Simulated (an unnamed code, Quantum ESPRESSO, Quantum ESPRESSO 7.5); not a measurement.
## Conductance against width: vacuum gaps between two Mo(110) faces

How fast does transmission decay with width? The series: vacuum gaps between two Mo(110) faces.

Program: Quantum ESPRESSO 7.5. Level of theory: plane-wave DFT, PBE, PseudoDojo norm-conserving pseudopotentials (cross-check by the unnamed code with PAW datasets). Results are calculated unless marked as measured.

## (1) Starting point

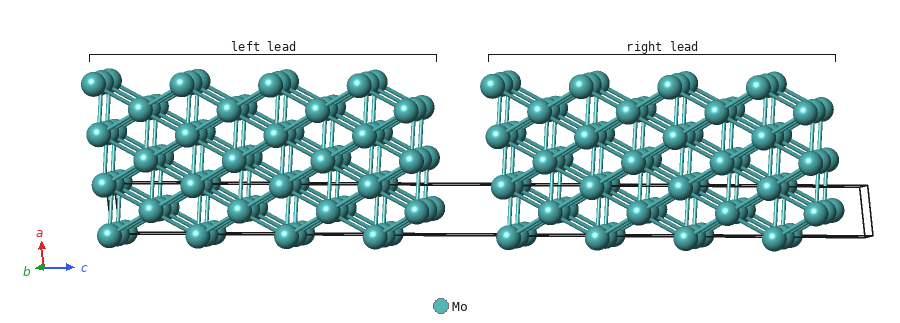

The cell as given, from the side, with the c axis across the page (molybdenum teal). 3×2×1 cells are drawn. Some periodic images of atoms are drawn too.

The cell holds 16 atoms: 16 Mo. Cell: a = 3.160 Å, b = 2.737 Å, c = 38.017 Å, α = 90.0°, β = 90.0°, γ = 54.7°. It derives from Mo. Regions: left lead, 8 atoms (8 Mo); right lead, 8 atoms (8 Mo). The structure is stacked along c, and the current runs across the ab planes.

Coordinates:

```cif
data_structure
_symmetry_space_group_name_H-M 'P 1'
_symmetry_Int_Tables_number 1
_cell_length_a 3.1600
_cell_length_b 2.7366
_cell_length_c 38.0169
_cell_angle_alpha 90.000
_cell_angle_beta 90.000
_cell_angle_gamma 54.736
_cell_volume 268.43
loop_
_atom_site_label
_atom_site_type_symbol
_atom_site_fract_x
_atom_site_fract_y
_atom_site_fract_z
_atom_site_occupancy
Mo1 Mo 0.00000 0.00000 0.00000 1
Mo2 Mo 0.50000 0.00000 0.05878 1
Mo3 Mo 0.00000 0.00000 0.11755 1
Mo4 Mo 0.50000 0.00000 0.17633 1
Mo5 Mo 0.00000 0.00000 0.23510 1
Mo6 Mo 0.50000 0.00000 0.29388 1
Mo7 Mo 0.00000 0.00000 0.35265 1
Mo8 Mo 0.50000 0.00000 0.41143 1
Mo9 Mo 0.00000 0.00000 0.52980 1
Mo10 Mo 0.50000 0.00000 0.58857 1
Mo11 Mo 0.00000 0.00000 0.64735 1
Mo12 Mo 0.50000 0.00000 0.70612 1
Mo13 Mo 0.00000 0.00000 0.76490 1
Mo14 Mo 0.50000 0.00000 0.82367 1
Mo15 Mo 0.00000 0.00000 0.88245 1
Mo16 Mo 0.50000 0.00000 0.94122 1
```

## (2) Ground state, 4.5 Å

One periodic cell holds a stretch of lead, the junction and more lead; the atoms stay as built.

The input, j0.scf.in:

```
&control
  prefix = 'j0.scf'
  outdir = './out'
  pseudo_dir = './pseudo'
  calculation = 'scf'
  tprnfor = .true.
/
&system
  ibrav = 0
  nat = 16
  ntyp = 1
  ecutwfc = 72
  ecutrho = 288
  occupations = 'smearing'
  smearing = 'mv'
  degauss = 0.01
/
&electrons
  conv_thr = 1e-07
  mixing_beta = 0.25
  electron_maxstep = 120
  mixing_mode = 'local-TF'
/
ATOMIC_SPECIES
  Mo  95.9500  Mo.dojo-sr-pbe-0.4.1-standard.upf
CELL_PARAMETERS angstrom
  3.16000000000000 0.00000000000000 0.00000000000000
  1.58000000000000 2.23445742854949 0.00000000000000
  0.00000000000000 0.00000000000000 38.01686142824235
ATOMIC_POSITIONS crystal
  Mo  0.000000000000 0.000000000000 0.000000000000
  Mo  0.500000000000 0.000000000000 0.058775431338
  Mo  0.000000000000 0.000000000000 0.117550862675
  Mo  0.500000000000 0.000000000000 0.176326294013
  Mo  0.000000000000 0.000000000000 0.235101725351
  Mo  0.500000000000 0.000000000000 0.293877156688
  Mo  0.000000000000 0.000000000000 0.352652588026
  Mo  0.500000000000 0.000000000000 0.411428019364
  Mo  0.000000000000 0.000000000000 0.529796549299
  Mo  0.500000000000 0.000000000000 0.588571980636
  Mo  0.000000000000 0.000000000000 0.647347411974
  Mo  0.500000000000 0.000000000000 0.706122843312
  Mo  0.000000000000 0.000000000000 0.764898274649
  Mo  0.500000000000 0.000000000000 0.823673705987
  Mo  0.000000000000 0.000000000000 0.882449137325
  Mo  0.500000000000 0.000000000000 0.941224568662
K_POINTS automatic
  9 11 1 0 0 0
```

The run is started by

```sh
> OMP_NUM_THREADS=1 mpirun -n 8 pw.x -nk 4 -in j0.scf.in > j0.scf.out
```

The program printed:

```text
Program PWSCF v.7.5 starts
[citation notice left out]

     Parallel version (MPI & OpenMP), running on       8 processor cores
     Number of MPI processes:                 8
     Threads/MPI process:                     1

     MPI processes distributed on     1 nodes
[...]
Current dimensions of program PWSCF are:
     Max number of different atomic species (ntypx) = 10
     Max number of k-points (npk) =  40000
     Max angular momentum in pseudopotentials (lmaxx) =  4
     Message from routine setup:
     using ibrav=0 with symmetry is DISCOURAGED, use correct ibrav instead

     K-points division:     npool     =       4
     R & G space division:  proc/nbgrp/npool/nimage =       2
     Subspace diagonalization in iterative solution of the eigenvalue problem:
     a serial algorithm will be used

     Parallelization info
     --------------------
     sticks:   dense  smooth     PW     G-vecs:    dense   smooth      PW
     Min         285     285     90                74581    74581   13446
     Max         286     286     91                74606    74606   13453
     Sum         571     571    181               149187   149187   26899

     Using Slab Decomposition

     bravais-lattice index     =            0
     lattice parameter (alat)  =       5.9715  a.u.
     unit-cell volume          =    1811.4737 (a.u.)^3
     number of atoms/cell      =           16
     number of atomic types    =            1
     number of electrons       =       224.00
     number of Kohn-Sham states=          134
     kinetic-energy cutoff     =      72.0000  Ry
     charge density cutoff     =     288.0000  Ry
     scf convergence threshold =      1.0E-07
     mixing beta               =       0.2500
     number of iterations used =            8  local-TF  mixing
     Exchange-correlation= PBE
                           (   1   4   3   4   0   0   0)

     celldm(1)=   5.971535  celldm(2)=   0.000000  celldm(3)=   0.000000
     celldm(4)=   0.000000  celldm(5)=   0.000000  celldm(6)=   0.000000

     crystal axes: (cart. coord. in units of alat)
               a(1) = (   1.000000   0.000000   0.000000 )
               a(2) = (   0.500000   0.707107   0.000000 )
               a(3) = (   0.000000   0.000000  12.030652 )

     reciprocal axes: (cart. coord. in units 2 pi/alat)
               b(1) = (  1.000000 -0.707107  0.000000 )
               b(2) = (  0.000000  1.414214  0.000000 )
               b(3) = (  0.000000  0.000000  0.083121 )

     PseudoPot. # 1 for Mo read from file:
     ./pseudo/Mo.dojo-sr-pbe-0.4.1-standard.upf
     Pseudo is Norm-conserving + core correction, Zval = 14.0
     Generated using ONCVPSP code by D. R. Hamann
     Using radial grid of 1640 points,  6 beta functions with:
                l(1) =   0
                l(2) =   0
                l(3) =   1
                l(4) =   1
                l(5) =   2
                l(6) =   2

     atomic species   valence    mass     pseudopotential
     Mo               14.00    95.95000     Mo( 1.00)

      4 Sym. Ops. (no inversion) found

   Cartesian axes

     site n.     atom                  positions (alat units)
         1        Mo     tau(   1) = (   0.0000000   0.0000000   0.0000000  )
         2        Mo     tau(   2) = (   0.5000000   0.0000000   0.7071068  )
         3        Mo     tau(   3) = (   0.0000000   0.0000000   1.4142136  )
         4        Mo     tau(   4) = (   0.5000000   0.0000000   2.1213203  )
         5        Mo     tau(   5) = (   0.0000000   0.0000000   2.8284271  )
         6        Mo     tau(   6) = (   0.5000000   0.0000000   3.5355339  )
         7        Mo     tau(   7) = (   0.0000000   0.0000000   4.2426407  )
         8        Mo     tau(   8) = (   0.5000000   0.0000000   4.9497475  )
         9        Mo     tau(   9) = (   0.0000000   0.0000000   6.3737981  )
        10        Mo     tau(  10) = (   0.5000000   0.0000000   7.0809049  )
        11        Mo     tau(  11) = (   0.0000000   0.0000000   7.7880117  )
        12        Mo     tau(  12) = (   0.5000000   0.0000000   8.4951184  )
        13        Mo     tau(  13) = (   0.0000000   0.0000000   9.2022252  )
        14        Mo     tau(  14) = (   0.5000000   0.0000000   9.9093320  )
        15        Mo     tau(  15) = (   0.0000000   0.0000000  10.6164388  )
        16        Mo     tau(  16) = (   0.5000000   0.0000000  11.3235456  )

     number of k points=    50  Marzari-Vanderbilt smearing, width (Ry)=  0.0100
                       cart. coord. in units 2pi/alat
        k(    1) = (   0.0000000   0.0000000   0.0000000), wk =   0.0202020
        k(    2) = (   0.0000000   0.1285649   0.0000000), wk =   0.0404040
        k(    3) = (   0.0000000   0.2571297   0.0000000), wk =   0.0404040
        k(    4) = (   0.0000000   0.3856946   0.0000000), wk =   0.0404040
        k(    5) = (   0.0000000   0.5142595   0.0000000), wk =   0.0404040
        k(    6) = (   0.0000000   0.6428243   0.0000000), wk =   0.0404040
        k(    7) = (   0.1111111  -0.0785674   0.0000000), wk =   0.0404040
        k(    8) = (   0.1111111   0.0499974   0.0000000), wk =   0.0404040
        k(    9) = (   0.1111111   0.1785623   0.0000000), wk =   0.0404040
        k(   10) = (   0.1111111   0.3071272   0.0000000), wk =   0.0404040
[...]
k(   50) = (   0.4444444  -0.4428345   0.0000000), wk =   0.0404040

     Dense  grid:   149187 G-vectors     FFT dimensions: (  36,  27, 400)

     Estimated max dynamical RAM per process >     434.56 MB

     Estimated total dynamical RAM >       3.29 GB

     Initial potential from superposition of free atoms

     starting charge     223.9771, renormalised to     224.0000
     Starting wfcs are  160 randomized atomic wfcs

     total cpu time spent up to now is       17.3 secs

     per-process dynamical memory:   364.3 Mb

     Self-consistent Calculation

     iteration #  1     ecut=    72.00 Ry     beta= 0.25
     Davidson diagonalization with overlap
     ethr =  1.00E-02,  avg # of iterations =  2.9

     total cpu time spent up to now is       61.3 secs

     total energy              =   -2249.12761440 Ry
     estimated scf accuracy    <       8.39302253 Ry

     iteration #  2     ecut=    72.00 Ry     beta= 0.25
[...]
total energy              =   -2248.79327612 Ry
     estimated scf accuracy    <       3.18706675 Ry

     iteration #  3     ecut=    72.00 Ry     beta= 0.25
[...]
total energy              =   -2248.64084983 Ry
[...]
17.6671  17.8216  17.8451  18.0081  18.0164  18.0419  18.1215  18.1328
    18.1482  18.1483  18.2143  18.2276  18.2434  18.2551  18.2682  18.2729
    18.2802  18.3338  18.4873  18.4952  18.6212  18.6312  18.6336  18.6526
    18.7875  19.0920  19.1104  19.1471  19.3869  19.4742  19.8177  19.8454
    19.8948  19.9112  19.9744  20.0887  20.1569  20.2717  20.4071  20.4074
    20.5039  20.6002  20.7082  20.7665  20.7813  20.8094

          k = 0.0000 0.2571 0.0000 ( 18545 PWs)   bands (ev):

   -41.5851 -41.5849 -41.5658 -41.5536 -41.5365 -41.5175 -41.4935 -41.4634
   -41.4361 -41.4153 -41.3940 -41.3726 -41.3562 -41.3457 -41.3435 -41.3412
   -16.1652 -16.1411 -16.0949 -16.0318 -15.9523 -15.8629 -15.7661 -15.6592
   -15.5621 -15.5143 -15.5106 -15.4909 -15.4821 -15.4634 -15.4287 -15.4212
   -15.3906 -15.3867 -15.3630 -15.3482 -15.3465 -15.3420 -15.3097 -15.3094
   -15.2944 -15.2434 -15.2418 -15.2415 -15.2324 -15.2301 -15.2263 -15.2218
   -15.2179 -15.2077 -15.1995 -15.1723 -15.1582 -15.1489 -15.1252 -15.1189
   -15.0874 -15.0798 -15.0656 -15.0548 -15.0534 -15.0263 -14.9815 -14.9486
    13.7518  13.8572  14.0244  14.2621  14.5259  14.8426  15.1231  15.2338
    15.2986  15.3792  15.4397  15.5201  15.6213  15.6514  15.8557  15.9164
    17.1762  17.1991  17.2933  17.3065  17.4364  17.4940  17.5285  17.6484
    17.7210  17.7455  17.7511  17.8033  17.8070  17.8886  17.8904  17.9078
    17.9956  18.1031  18.1133  18.1151  18.1172  18.1666  18.2205  18.2436
    18.2495  18.3291  18.3683  18.4030  18.4579  18.4658  18.4692  18.5252
    18.7460  18.9240  19.0665  19.1851  19.2009  19.2150  19.2867  19.4582
    19.4867  19.4973  19.5282  19.5635  19.6085  19.6732  19.7665  19.7701
    19.8894  19.9004  19.9302  19.9460  20.0035  20.0907

          k = 0.0000 0.3857 0.0000 ( 18667 PWs)   bands (ev):

   -41.5162 -41.5161 -41.4961 -41.4855 -41.4701 -41.4528 -41.4306 -41.4027
   -41.3777 -41.3589 -41.3395 -41.3196 -41.3043 -41.2931 -41.2888 -41.2885
   -16.0498 -16.0299 -15.9909 -15.9386 -15.8750 -15.8099 -15.7657 -15.7593
   -15.7443 -15.7200 -15.7197 -15.7078 -15.7051 -15.6919 -15.6889 -15.6552
   -15.6510 -15.6308 -15.6021 -15.5660 -15.5262 -15.5244 -15.5242 -15.4919
   -15.4906 -15.4854 -15.4802 -15.4790 -15.4644 -15.4578 -15.4469 -15.4263
   -15.3885 -15.3733 -15.3275 -15.3149 -15.2845 -15.2436 -15.2326 -15.2110
   -15.1889 -15.1795 -15.1770 -15.1543 -15.0862 -15.0276 -14.9829 -14.9511
    14.5909  14.6941  14.8585  15.0837  15.2874  15.3260  15.3658  15.4828
    15.6017  15.6578  15.8230  15.8701  15.9968  16.0124  16.0225  16.0427
    16.0466  16.0705  16.0942  16.1151  16.1832  16.4344  16.6960  16.9626
    17.0837  17.1007  17.1911  17.3696  17.3720  17.4959  17.6225  17.7586
    17.9114  17.9329  18.0907  18.1887  18.2939  18.6752  18.6954  19.0448
    19.1601  19.1659  19.2761  19.3071  19.3442  19.3577  19.3659  19.3699
    19.4040  19.4269  19.4690  19.4775  19.5324  19.5581  19.7324  19.8735
    20.0085  20.0352  20.1593  20.1655  20.1723  20.1925  20.3525  20.3717
    20.5816  20.7390  20.7417  20.7585  20.8503  20.8544

          k = 0.0000 0.5143 0.0000 ( 18726 PWs)   bands (ev):

   -41.4525 -41.4524 -41.4312 -41.4221 -41.4084 -41.3928 -41.3722 -41.3463
   -41.3236 -41.3068 -41.2890 -41.2707 -41.2566 -41.2462 -41.2374 -41.2373
   -16.0760 -16.0756 -16.0524 -16.0348 -16.0115 -15.9852 -15.9529 -15.9414
   -15.9266 -15.9171 -15.8963 -15.8857 -15.8657 -15.8613 -15.8516 -15.7816
   -15.7770 -15.7563 -15.7267 -15.7238 -15.7217 -15.7137 -15.7137 -15.7104
   -15.6961 -15.6892 -15.6481 -15.6409 -15.6006 -15.5669 -15.5450 -15.4902
   -15.4764 -15.4428 -15.3982 -15.3886 -15.3561 -15.3225 -15.3075 -15.3004
   -15.2915 -15.2878 -15.2238 -15.1469 -15.0817 -15.0260 -14.9836 -14.9533
    14.6532  14.7487  14.7626  14.8136  14.9046  14.9075  14.9475  15.0394
    15.0398  15.1150  15.1868  15.2186  15.3415  15.3779  15.4426  15.5725
    15.5803  15.6940  15.7596  15.7727  15.9517  15.9988  16.0343  16.3262
    16.6192  16.6493  16.7325  16.9240  17.0563  17.1918  17.4340  17.5286
    17.9242  17.9338  18.3288  18.3889  18.8467  18.9034  19.1937  19.4358
    19.6368  19.8062  19.8371  19.9503  19.9938  20.0387  20.2139  20.2909
    20.3263  20.5157  20.5489  20.5730  20.7779  20.9320  20.9636  21.0084
    21.1509  21.1845  21.2231  21.3328  21.3690  21.4608  21.5957  21.7047
    21.7851  21.8079  21.8810  22.1869  22.2349  22.2525

          k = 0.0000 0.6428 0.0000 ( 18740 PWs)   bands (ev):

   -41.4144 -41.4144 -41.3922 -41.3841 -41.3714 -41.3567 -41.3372 -41.3125
   -41.2912 -41.2757 -41.2589 -41.2414 -41.2282 -41.2183 -41.2063 -41.2063
   -16.2667 -16.2654 -16.2436 -16.2197 -16.1890 -16.1544 -16.1125 -16.0665
   -16.0212 -15.9802 -15.9433 -15.9086 -15.8837 -15.8767 -15.8734 -15.8566
   -15.8554 -15.8528 -15.8506 -15.8442 -15.8297 -15.8145 -15.7995 -15.7656
   -15.7614 -15.7193 -15.7022 -15.6710 -15.6306 -15.6144 -15.5587 -15.5516
   -15.5103 -15.4648 -15.4603 -15.4219 -15.3879 -15.3740 -15.3658 -15.3570
   -15.3525 -15.2957 -15.2151 -15.1410 -15.0784 -15.0247 -14.9840 -14.9548
    14.3599  14.3795  14.4289  14.4503  14.4654  14.5289  14.5580  14.6114
    14.6721  14.7216  14.8107  14.8652  14.9233  15.0250  15.1046  15.1445
    15.2171  15.3167  15.3569  15.4479  15.6135  15.6255  15.8124  16.2480
    16.3630  16.4792  16.6756  16.6963  16.9511  17.2231  17.2984  17.7188
    17.7393  18.1940  18.3593  18.7390  18.9264  19.3137  19.6199  19.8754
    19.9114  19.9426  20.0603  20.1164  20.1686  20.3371  20.4879  20.5784
    20.6404  20.8293  20.9439  21.0163  21.1490  21.2557  21.2753  21.4522
    21.5810  21.8870  22.0050  22.4557  22.5034  22.5767  22.9129  22.9834
    23.0581  23.2137  23.2448  23.2543  23.4011  23.4224

[...]
the Fermi energy is    19.6164 ev

!    total energy              =   -2248.72647395 Ry
     estimated scf accuracy    <       0.00000009 Ry
     smearing contrib. (-TS)   =      -0.00026516 Ry
     internal energy E=F+TS    =   -2248.72620880 Ry

     The total energy is F=E-TS. E is the sum of the following terms:
     one-electron contribution =   -1400.70757019 Ry
     hartree contribution      =     827.30103674 Ry
     xc contribution           =    -329.62110045 Ry
     ewald contribution        =   -1345.69857491 Ry

     convergence has been achieved in  15 iterations

     Forces acting on atoms (cartesian axes, Ry/au):

     atom    1 type  1   force =     0.00000000    0.00000000   -0.00021006
     atom    2 type  1   force =     0.00000000   -0.00000000    0.00033163
     atom    3 type  1   force =     0.00000000    0.00000000   -0.00027700
     atom    4 type  1   force =     0.00000000    0.00000000   -0.00035157
     atom    5 type  1   force =     0.00000000    0.00000000    0.00011962
     atom    6 type  1   force =     0.00000000    0.00000000    0.00028251
     atom    7 type  1   force =     0.00000000    0.00000000    0.02303542
     atom    8 type  1   force =     0.00000000    0.00000000   -0.00923992
     atom    9 type  1   force =     0.00000000   -0.00000000    0.00923995
     atom   10 type  1   force =     0.00000000    0.00000000   -0.02303598
     atom   11 type  1   force =     0.00000000    0.00000000   -0.00028171
     atom   12 type  1   force =     0.00000000    0.00000000   -0.00011997
     atom   13 type  1   force =     0.00000000   -0.00000000    0.00035197
     atom   14 type  1   force =     0.00000000    0.00000000    0.00027640
     atom   15 type  1   force =     0.00000000    0.00000000   -0.00033143
     atom   16 type  1   force =     0.00000000    0.00000000    0.00021014

     Total force =     0.035113     Total SCF correction =     0.002579

[...]
=------------------------------------------------------------------------------=
   JOB DONE.
=------------------------------------------------------------------------------=
```

Wall time 12 min (8 MPI ranks of Arm Neoverse V2, shared host); peak memory 3.8 GiB; 1.6 h of CPU time.

This step gave:

- free energy: -30595.4823 eV
- Fermi energy: 19.62 eV

The run needed 15 iterations to bring the estimated error under 1e-07 Ry; the largest force on any atom, held or free, is 0.59 eV/Å.

[end of part 1 of 4]

[Logs are printed without paths, hosts, clocks, repeated set-up lines and the standing remarks that a program may print on its own settings, such as how far it seeks lower states.]

[Hosts, paths, dates, database ids (printed as entryN), source tags and the programs' standing remarks are cut or masked in the printed files.]

[Maps of the electrostatic potential energy from the unnamed code leave out the sawtooth potential of an applied field or a dipole correction, so their vacuum need not be flat; planar profiles and work functions include it.]
